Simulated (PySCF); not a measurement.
**C$_{4}$H$_{11}$BO$_{4}$Si: density, localisation and related maps**

Input

```
{"job": {"kind": "nmr", "xc": "PBE0", "basis": "pcSseg-1"}, "charge": 0, "multiplicity": 1}
C     -3.025141     0.904092    -0.858333
O     -1.909288     1.207916    -0.058856
B     -1.101063     0.251078     0.451803
C      0.148518     0.753679     1.308429
C      1.317195     0.998487     0.411014
O      1.730891     2.073556     0.055167
O      1.894742    -0.137470    -0.028343
Si     3.217037     0.071966    -1.108629
O     -1.390657    -1.052275     0.210359
C     -0.644785    -2.133078     0.708572
H     -3.450909    -0.080264    -0.611591
H     -2.744295     0.904074    -1.924255
H     -3.786400     1.682041    -0.702133
H      0.428208    -0.000451     2.058759
H     -0.108756     1.700303     1.798691
H      3.608569    -1.332792    -1.404847
H      2.778321     0.756319    -2.352553
H      4.334516     0.786173    -0.438370
H     -0.826491    -2.279642     1.787080
H     -0.968745    -3.043223     0.183939
H      0.434397    -1.993899     0.543220
```

Launched as:

```sh
OMP_NUM_THREADS=1 python probes_run.py task.json out
```

Geometry: PBE0-D3(BJ)/def2-SVP.

All numbers below come from PBE0/pcSseg-1, SCF density, gas phase, non-relativistic (PySCF 2.14.0).

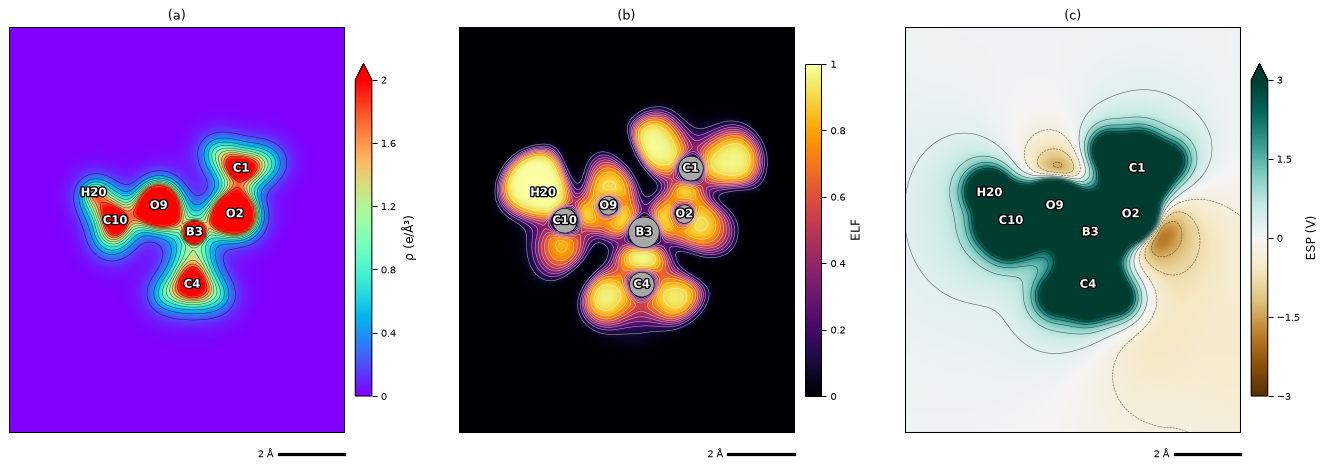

Figure 1. (a) electron density; (b) electron localisation function; (c) molecular electrostatic potential on the plane of atoms O2, B3 and O9. Grey discs cover the atomic cores in the ELF map.

> What does the map show?

Atoms in the plane: C, O, B and H.
B–O (1.35 Å): the density is about 2.2 e/Å³ at the midpoint; the ELF peaks at about 0.90 between the atoms: a polar covalent bond.
C–B (1.60 Å): ρ at the midpoint is about 1.3 e/Å³; the ELF peaks at about 1 between the atoms, as expected for a shared electron pair.
C–H (1.10 Å): ρ is about 2 e/Å³ halfway; the ELF climbs to about 1 towards the hydrogen, as it does in any bond to H; a covalent bond by its length.
The ELF also peaks beside O2 and O9, away from the bonds: lone-pair regions.
In this plane, outside the dense part of the molecule, the potential is most negative (−1.9 V) near O2.

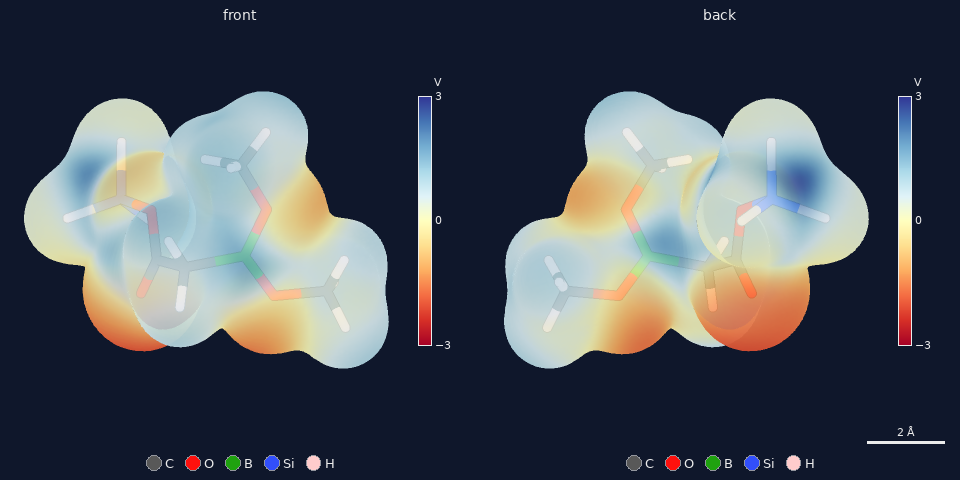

Figure 2. The molecular electrostatic potential painted on the density surface at 0.004 e/bohr³, seen from the front and from behind; red is negative and blue positive.

> Where is the surface potential most negative and most positive?

The most negative region (about −2.0 V) lies over O6, the most positive (about +2.2 V) over Si8. O6 is a likely acceptor of a hydrogen bond.

> How polar is the molecule by this calculation?

Its dipole moment is 3.04 D.

Time and hardware: the PBE0/pcSseg-1 NMR shielding run behind this (21 atoms in its input) took 2 min of wall time on one thread of Arm Neoverse N1, with a peak memory of 1.2 GiB. The host was shared with other jobs, which can slow a run.
